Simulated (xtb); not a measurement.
# CH8BNO (SMILES [NH3+][BH2-]CO) at GFN1-xTB

What is the vertical singlet–triplet gap of CH8BNO at GFN1-xTB? 

The results are computed with xtb 6.7.1.

17 further runs of the same task are left out: 17 set aside as unsound or not needed.

### Step 1. The molecule

CH8BNO has 12 atoms, charge 0, and is taken as a singlet. As SMILES, `[NH3+][BH2-]CO`. The shape is that of a GFN2-xTB optimisation. This is one conformer, not always the lowest.

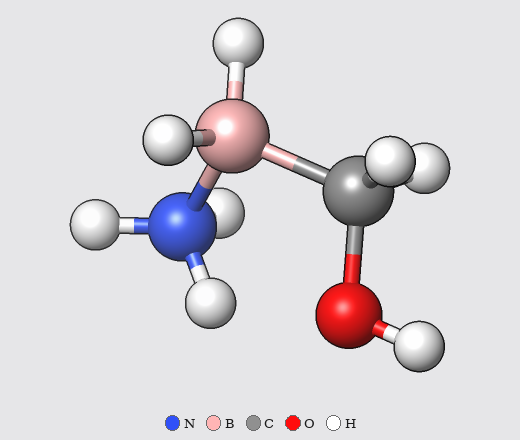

The structure, seen from a chosen angle (nitrogen blue, boron pink, carbon grey, oxygen red, hydrogen white).

### Step 2. Energy and forces at GFN1-xTB

The input, start.xyz:

```xyz
12
CH8BNO
N     -1.23241     0.40263     0.59682
B      0.01950    -0.63988     0.72200
C      1.03652    -0.08868    -0.44005
O      0.25952     0.34103    -1.58131
H     -1.28955     0.52626    -0.41460
H     -2.09288     0.02744     0.97480
H     -1.00416     1.28750     1.03360
H      0.47838    -0.55666     1.81616
H     -0.41734    -1.71543     0.46488
H      1.74024    -0.86513    -0.75595
H      1.64183     0.76722    -0.10543
H      0.86037     0.51368    -2.31091
```

Started as:

```console
xtb start.xyz --json --grad --gfn 1 > out.txt 2> xtb.err
```

The program printed:

```text
* xtb version 6.7.1
[...]
          :  # basis functions                  32          :
[...]
          :  # electrons                        26          :
[...]
          :  Hamiltonian                  GFN1-xTB          :
[...]
          :  net charge                          0          :
          :  unpaired electrons                  0          :
[...]
   *** convergence criteria satisfied after 9 iterations ***
[...]
         ::                     SUMMARY                     ::
         :::::::::::::::::::::::::::::::::::::::::::::::::::::
         :: total energy             -15.741180442333 Eh    ::
         :: gradient norm              0.020418159385 Eh/a0 ::
         :: HOMO-LUMO gap              6.524793541536 eV    ::
         ::.................................................::
         :: SCC energy               -15.885363053599 Eh    ::
         :: -> electrostatic           0.064460176154 Eh    ::
         :: repulsion energy           0.147353370964 Eh    ::
         :: dispersion energy         -0.003170759698 Eh    ::
         :: halogen bond corr.         0.000000000000 Eh    ::
         :: add. restraining           0.000000000000 Eh    ::
         :: total charge               0.000000000000 e     ::
         :::::::::::::::::::::::::::::::::::::::::::::::::::::
[...]
        13        2.0000           -0.4035250             -10.9805 (HOMO)
        14                         -0.1637432              -4.4557 (LUMO)
[...]
     #   Z sym  total        # sym  WBO       # sym  WBO       # sym  WBO
 ---------------------------------------------------------------------------
     1   7      3.451 --     7      0.937     6      0.937     5      0.898
                             2      0.661
     2   5      3.566 --     8      0.956     9      0.956     3      0.955
                             1      0.661
     3   6      3.845 --    11      0.980    10      0.979     2      0.955
                             4      0.916
     4   8      1.898 --     3      0.916    12      0.887
     5   1      0.960 --     1      0.898
     6   1      0.965 --     1      0.937
     7   1      0.963 --     1      0.937
     8   1      0.984 --     2      0.956
     9   1      0.986 --     2      0.956
    10   1      1.014 --     3      0.979
[...]
          | TOTAL ENERGY              -15.741180442333 Eh   |
          | GRADIENT NORM               0.020418159385 Eh/α |
          | HOMO-LUMO GAP               6.524793541536 eV   |
           -------------------------------------------------
[...]
```

Standard error:

```text
normal termination of xtb
```

It took 0.037 s on 1 thread of Arm Neoverse N1, shared host.

### Step 3. The triplet at the same level

The input, detailed.inp:

```
$chrg 0
$spin 2
$end
```

The input, struc.xyz:

```xyz
12

N     -1.23241     0.40263     0.59682
B      0.01950    -0.63988     0.72200
C      1.03652    -0.08868    -0.44005
O      0.25952     0.34103    -1.58131
H     -1.28955     0.52626    -0.41460
H     -2.09288     0.02744     0.97480
H     -1.00416     1.28750     1.03360
H      0.47838    -0.55666     1.81616
H     -0.41734    -1.71543     0.46488
H      1.74024    -0.86513    -0.75595
H      1.64183     0.76722    -0.10543
H      0.86037     0.51368    -2.31091
```

Started as:

```console
xtb struc.xyz -I detailed.inp --json --grad --gfn 1 --parallel 1 | tee xtb.out
```

The program printed:

```text
* xtb version 6.7.1
[...]
          :  # basis functions                  32          :
[...]
          :  # electrons                        26          :
[...]
          :  Hamiltonian                  GFN1-xTB          :
[...]
          :  net charge                          0          :
          :  unpaired electrons                  2          :
[...]
   *** convergence criteria satisfied after 22 iterations ***
[...]
         ::                     SUMMARY                     ::
         :::::::::::::::::::::::::::::::::::::::::::::::::::::
         :: total energy             -15.444407908510 Eh    ::
         :: gradient norm              0.084023296388 Eh/a0 ::
         :: HOMO-LUMO gap              0.137706967738 eV    ::
         ::.................................................::
         :: SCC energy               -15.588590519776 Eh    ::
         :: -> electrostatic           0.040931734508 Eh    ::
         :: repulsion energy           0.147353370964 Eh    ::
         :: dispersion energy         -0.003170759698 Eh    ::
         :: halogen bond corr.         0.000000000000 Eh    ::
         :: add. restraining           0.000000000000 Eh    ::
         :: total charge              -0.000000000028 e     ::
         :::::::::::::::::::::::::::::::::::::::::::::::::::::
[...]
        14        0.9348           -0.1198468              -3.2612 (HOMO)
        15        0.0652           -0.1147861              -3.1235 (LUMO)
[...]
     #   Z sym  total        # sym  WBO       # sym  WBO       # sym  WBO
 ---------------------------------------------------------------------------
     1   7      3.533 --     7      0.898     6      0.891     5      0.891
                             2      0.806
     2   5      3.358 --     8      0.873     1      0.806     3      0.796
                             9      0.758
     3   6      3.669 --     4      0.997    10      0.935    11      0.847
                             2      0.796
     4   8      1.995 --     3      0.997    12      0.838
     5   1      1.135 --     1      0.891
     6   1      1.233 --     1      0.891
     7   1      1.187 --     1      0.898
     8   1      0.916 --     2      0.873
     9   1      0.893 --     2      0.758
    10   1      1.218 --     3      0.935
[...]
          | TOTAL ENERGY              -15.444407908510 Eh   |
          | GRADIENT NORM               0.084023296388 Eh/α |
          | HOMO-LUMO GAP               0.137706967738 eV   |
           -------------------------------------------------
[...]
```

Standard error:

```text
normal termination of xtb
```

Run time: 0.039 s. Hardware: 1 thread of Arm Neoverse N1, shared host.

### Step 4. Outcome

At GFN1-xTB:

```
                                        quantity         value
                           singlet: total energy  -15.74118 Eh
                          singlet: dipole moment        4.17 D
                            singlet: HOMO energy     -10.98 eV
                            singlet: LUMO energy      -4.46 eV
                          singlet: HOMO–LUMO gap       6.52 eV
                      singlet: dispersion energy  -8.32 kJ/mol
               singlet: largest force on an atom    0.661 eV/Å
                           triplet: total energy  -15.44441 Eh
                          triplet: dipole moment        0.99 D
            triplet: HOMO energy (partly filled)      -3.26 eV
                            triplet: LUMO energy      -3.12 eV
                      triplet: dispersion energy  -8.32 kJ/mol
               triplet: largest force on an atom    2.313 eV/Å
vertical energy of the triplet above the singlet      8.076 eV
```

**Reading.** The method runs without spin polarisation, so open shells lack the exchange term that lowers high spin: such gaps come out too high and can have the wrong sign. The largest force (singlet) is 0.66 eV/Å: the shape isn't a stationary point for this species at this level. At this shape the triplet lies 8.08 eV (779 kJ/mol) above the singlet. Mulliken charges (triplet) run from -0.52 on O4 to +0.29 on H12.
